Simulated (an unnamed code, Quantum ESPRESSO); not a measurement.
# 1T-PtS2, 3 layers, AA stacking against a metal electrode: the electrode's level over the Fermi level at a withheld member of a series

**Set-up.** Quantum ESPRESSO 7.5, PBE, GBRV ultrasoft. The slab is relaxed neutral under PBE-D3(BJ), then held. ESM with bc3: vacuum below and a metal electrode about 6 Å above the top atoms. Fermi-Dirac smearing of 0.004 Ry and a dense mesh. Charges are set per cell from the starting area. The series steps the charge of the slab (positive: electrons removed).

| charge of the slab | electrode's level over the Fermi level (eV) |
| --- | --- |
| 1 ×10¹³ e/cm² | 6.313 |
| 2 ×10¹³ e/cm² | 7.334 |
| 3 ×10¹³ e/cm² | 8.341 |
| 4.5 ×10¹³ e/cm² | 9.843 |
| 6 ×10¹³ e/cm² | 11.340 |
| 7 ×10¹³ e/cm² | 12.339 |

One more run was made and is withheld. What is the electrode's level over the Fermi level at 8 ×10¹³ e/cm²?

**Fit.** The rows at 6 ×10¹³ e/cm² and 7 ×10¹³ e/cm² give a slope of (12.339 − (11.340))/(7 − (6)) = 0.999, so a straight line gives 13.338 eV. A parabola through these and the row at 4.5 ×10¹³ e/cm² gives 13.339 eV.

**The withheld run.** 13.336 eV. The line misses by +0.002 and the parabola by +0.003 eV. Both misses are under 5 % of the step from the nearer row.

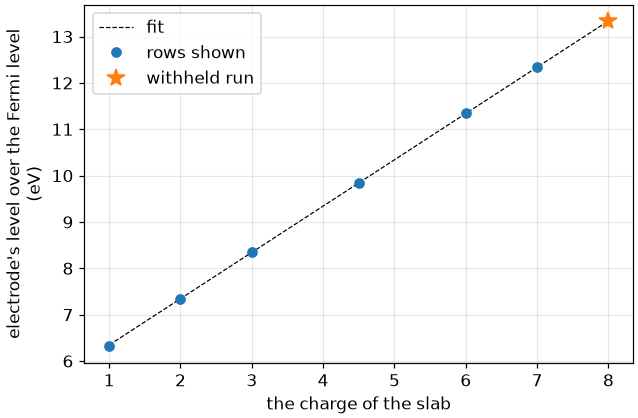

The rows shown, the fit and the withheld run.

**Limits.** Vacuum fills the gap; ions don't answer the charge; added electrons can spill towards the electrode at the most negative charges. Members without a usable value, or on the other side of zero field or charge, are not listed.

Measured cost of this study's runs, whether or not they are used above (Quantum ESPRESSO's pw.x, SCF, PBE, PtS2, 9 atoms, k-mesh 24×24×1, cutoff 40 Ry): 10 runs, 9.9 to 15 min each, on 4 MPI ranks of Arm Neoverse V2, shared host.
